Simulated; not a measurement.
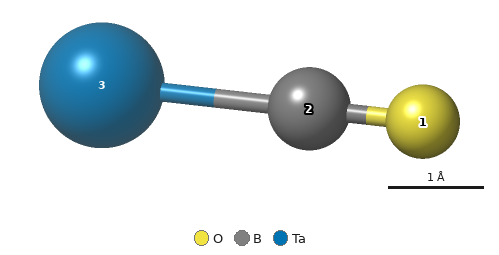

Fig. 1: The structure (ball-and-stick view, seen at an oblique angle; atoms are numbered from 1 in the order of the input). Sticks mark near contacts. Bond lengths as drawn: B–O 1.23 Å and B–Ta 2.25 Å.

## Single-point calculation, with input and output: TaBO

System: TaBO, multiplicity 3.
Method: UKS r2SCAN-D4/def2-TZVPPD.

The geometry comes from this level: PBE0-D4/def2-TZVPPD.

## Input file
```yaml
crystal:
  periodic: [false, false, false]
  atoms:
    - { symbol: O, position_ang: [0.0, 0.0, -1.57128449] }
    - { symbol: B, position_ang: [0.0, 0.0, -0.34038717] }
    - { symbol: Ta, position_ang: [0.0, 0.0, 1.91167166] }
magnetization:
  spin_polarized: true
  initial_magnetization: 2
basis:
  gaussian: { orbitals: def2-TZVPPD.json }
hamiltonian:
  xc: r2scan
  dispersion: d4
```

Hardware: 4 threads of Intel Xeon @ 2.50GHz (Skylake/Cascade Lake), 189 GiB of memory available, shared host.

Command:
```bash
dft run input.yaml --threads 4 --pin off --max-ram 10240MiB --backend cpu --events-out ev --progress --plain --runs-dir out
```

## Log
```
Engine: dft, x86_64-unknown-linux-gnu
Functional definition: r2SCAN
  parameter k0 = 0.174
  parameter k1 = 0.065
  parameter a1 = 4.9479
  exchange = r2scan_x(k0 = k0, k1 = k1, a1 = a1)
  correlation = r2scan_c
719 factors; their error is unknown
mean field evaluation 1: about -4251.9227 eV, gradient 6.0e1 eV
mean field evaluation 2: about -3761.1015 eV, gradient 2.1e2 eV
mean field evaluation 4: about -4268.8804 eV, gradient 2.0e1 eV
mean field evaluation 8: about -4271.2087 eV, gradient 3.2e-1 eV
mean field evaluation 16: about -4271.3640 eV, gradient 1.4e0 eV
mean field evaluation 32: about -4271.9415 eV, gradient 2.4e-4 eV
mean field evaluation 64: about -4271.8275 eV, gradient 2.6e-6 eV
mean field evaluation 96: about -4271.8028 eV, gradient 1.0e0 eV
mean field evaluation 128: about -4271.9041 eV, gradient 5.0e-1 eV
mean field evaluation 160: about -4271.9255 eV, gradient 1.1e-1 eV
mean field evaluation 192: about -4271.5866 eV, gradient 3.7e-1 eV
mean field evaluation 224: about -4270.6009 eV, gradient 1.1e0 eV
mean field -4271.94152590 eV, -156.9909554510 hartree, gradient 1.9e-6 eV, S^2 2.884964; 18 other end points of the search recorded, 0 dependent functions left out
reference -4271.94154791 eV, -156.9909562596 hartree; 14, 12 occupied and 122, 124 virtual orbitals, 719 factors
Total energy: -4271.95508722 eV, -156.9914538200 hartree
```

## Results in brief

```tsv
quantity	value
outcome	converged
total energy	−4271.9551 eV
mean-field energy	−4271.9415 eV
⟨S²⟩	2.885
SCF solution under orbital rotations	stable
wall time	1.7 min (CPU time 6 min)
peak memory	0.4 GiB
```

## Remarks

⟨S²⟩ is 2.88 against 2.00 for a pure state: the solution is spin-contaminated.
